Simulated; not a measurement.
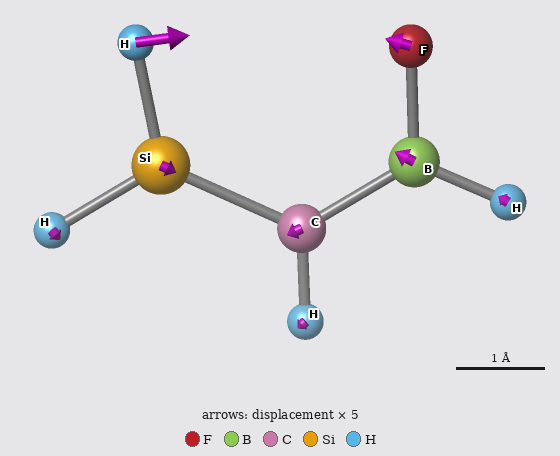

A relaxation of CH$_{4}$BFSi. The starting structure is drawn; purple arrows show the displacements, 5 times their true length. The two geometries are superimposed by the best rigid fit.

The picture is a ball-and-stick view, seen at a tilt.

All numbers below come from an electronic-structure code, RKS PBE0-D4/def2-TZVP. Settings: force threshold 0.005 eV/Å; at most 200 steps.

Q: Which element moves most?

A: Hydrogen: up to 0.13 Å, against 0.06 Å for fluorine.

Q: What happened in the run?

A: After 8 accepted moves (9 points after the start) the energy has fallen by 0.092 eV. Largest force component: 1.4 eV/Å at the start, 0.00068 eV/Å at the end. The line search rejected the trial step at point 4 of the run, counted from 0. An H atom moves most after the best rigid fit: 0.13 Å. Largest moves by element: H 0.13 Å, F 0.06 Å, B 0.05 Å, Si 0.04 Å, C 0.04 Å. Some distances before and after: C–Si 1.775 → 1.711 Å, B–H 1.177 → 1.201 Å, H–Si 1.463 → 1.481 Å, B–C 1.507 → 1.519 Å. Among the angles between lasting bonds that change: H–Si–H 109.8° → 113.2°, C–Si–H 125.9° → 123.2°, B–C–Si 124.6° → 122.1°.

Cost: the PBE0-D4/def2-TZVP relaxation behind this (8 atoms in its input) took 31 s of wall time on 2 threads of Arm Neoverse V2. Command: `dft run in.yaml --threads 2 --pin off --events-out ev --progress --plain --max-ram 4352MiB`. The host was shared, so the time is rough. The program was a development build.
